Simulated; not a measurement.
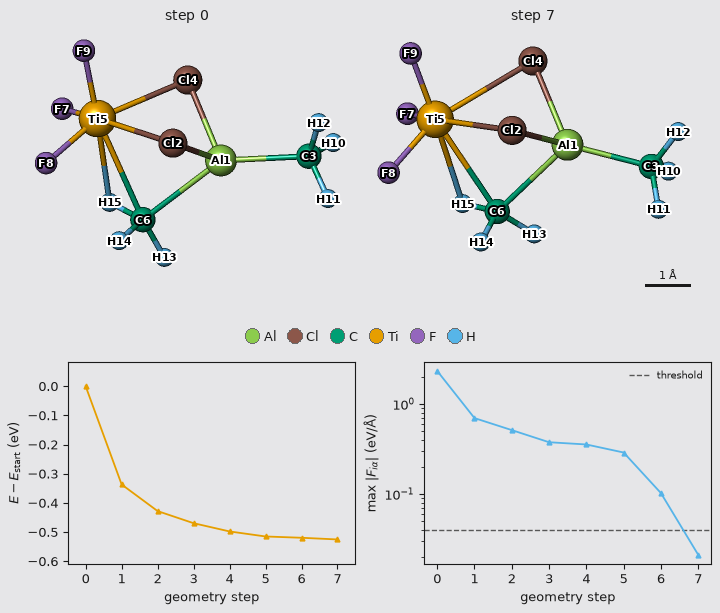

First and last geometry of a constrained relaxation of C2H6AlCl2F3Ti, with the history of the run. Style: ball-and-stick. Shown from a free direction.

The reaction that was planned forms Al1–C6, Cl2–Ti5 and breaks Al1–Cl2, Ti5–C6 (atoms numbered from 1 in input order).

The calculation used RKS PBE0-D4/def2-SVP.

The input:
```yaml
crystal:
  periodic: [false, false, false]
  atoms:
    - {symbol: Al, position_ang: [-0.233500, -0.090800, -0.885600]}
    - {symbol: Cl, position_ang: [2.159400, -0.947400, -0.337200]}
    - {symbol: C, position_ang: [-0.452100, -0.189900, -2.839900]}
    - {symbol: Cl, position_ang: [0.144300, 1.889100, -0.278000]}
    - {symbol: Ti, position_ang: [0.927500, 0.758900, 1.634300]}
    - {symbol: C, position_ang: [-1.057400, -0.800400, 1.125300]}
    - {symbol: F, position_ang: [-0.040300, 1.758500, 2.644900]}
    - {symbol: F, position_ang: [1.355500, -0.459900, 2.744200]}
    - {symbol: F, position_ang: [2.380600, 1.661900, 1.562700]}
    - {symbol: H, position_ang: [-1.176800, 0.520500, -3.244100]}
    - {symbol: H, position_ang: [-0.740000, -1.184000, -3.177900]}
    - {symbol: H, position_ang: [0.515300, 0.037400, -3.302900]}
    - {symbol: H, position_ang: [-2.024100, -1.259300, 0.882500]}
    - {symbol: H, position_ang: [-0.461900, -1.622800, 1.549900]}
    - {symbol: H, position_ang: [-1.296600, -0.071800, 1.921700]}
basis:
  gaussian: {orbitals: def2-SVP}
hamiltonian: {xc: pbe0, dispersion: d4}
relax: {f_tol: 0.04, max_steps: 150, escape_saddle: false, constraints: [{distance: [0, 5]}, {distance: [1, 4]}, {distance: [0, 1]}, {distance: [4, 5]}]}
```

Run as
```bash
dft run in.yaml --threads 4 --pin off --events-out ev --progress --plain --max-ram 66560MiB --backend cuda --devices 0, --max-vram 37GiB
```

Q: What do the curves and the structures tell?

A: It converged. After 7 geometry steps the energy has fallen by 0.525 eV. The largest force component left free by the constraints goes from 2.3 to 0.021 eV/Å. H13 moves most after the best rigid fit: 0.75 Å. Largest moves by element: H 0.75 Å, Cl 0.44 Å, F 0.43 Å, Al 0.38 Å, C 0.27 Å, Ti 0.19 Å. Some distances before and after: Cl4–Ti5 2.355 → 2.659 Å, Al1–Cl4 2.105 → 2.192 Å, Ti5–H15 2.392 → 2.473 Å, Al1–C3 1.969 → 1.925 Å. Bond angles that change, for instance: C3–Al1–C6 144.8° → 120.1°, Al1–C6–H13 104.6° → 87.2°, Ti5–C6–H13 167.4° → 153.8°.

```csv
step,"E − E(0), eV","largest force component, eV/Å"
0,0.0000,2.3264
1,-0.3366,0.6973
2,-0.4278,0.5131
3,-0.4693,0.3764
4,-0.4976,0.3554
5,-0.5149,0.2894
6,-0.5193,0.1027
7,-0.5251,0.0212
```

Timing: the PBE0-D4/def2-SVP run behind this (15 atoms in its input) took 27 s of wall time on one NVIDIA H100 GPU, with 4 threads of AMD EPYC 7R13. The host and GPU were shared, so the time is rough. The program was a development build.
